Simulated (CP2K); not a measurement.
# 2-chloropyrimidine: bond lengths and angles

2-chloropyrimidine (C₄H₃ClN₂), its geometry optimised with PBE in CP2K. Hydrogen atoms carry no label.

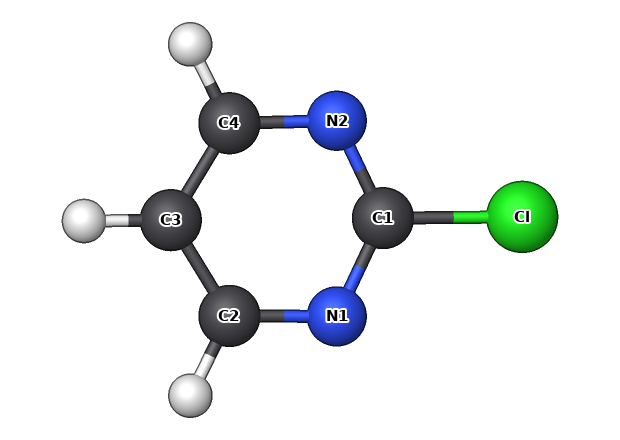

All atoms other than hydrogen lie in one plane, to within 0.01 Å. Among the bonds without hydrogen the shortest is a C–N bond with 1.336 Å, the longest a Cl–C bond with 1.743 Å.

| bond | length (Å) |
| --- | --- |
| Cl–C1 | 1.743 |
| C1–N1 | 1.336 |
| C1–N2 | 1.336 |
| N1–C2 | 1.345 |
| C2–C3 | 1.395 |
| C3–C4 | 1.395 |
| C4–N2 | 1.344 |

| angle | degrees |
| --- | --- |
| Cl–C1–N1 | 115.6 |
| Cl–C1–N2 | 115.7 |
| N1–C1–N2 | 128.7 |
| C1–N1–C2 | 114.9 |
| N1–C2–C3 | 122.5 |
| C2–C3–C4 | 116.5 |
| C3–C4–N2 | 122.5 |
| C1–N2–C4 | 114.9 |

The run (CP2K, relaxation, PBE, C4H3ClN2, 10 atoms, basis TZV2P-MOLOPT) took 3.3 min on 2 threads of Arm Neoverse N1, shared host.
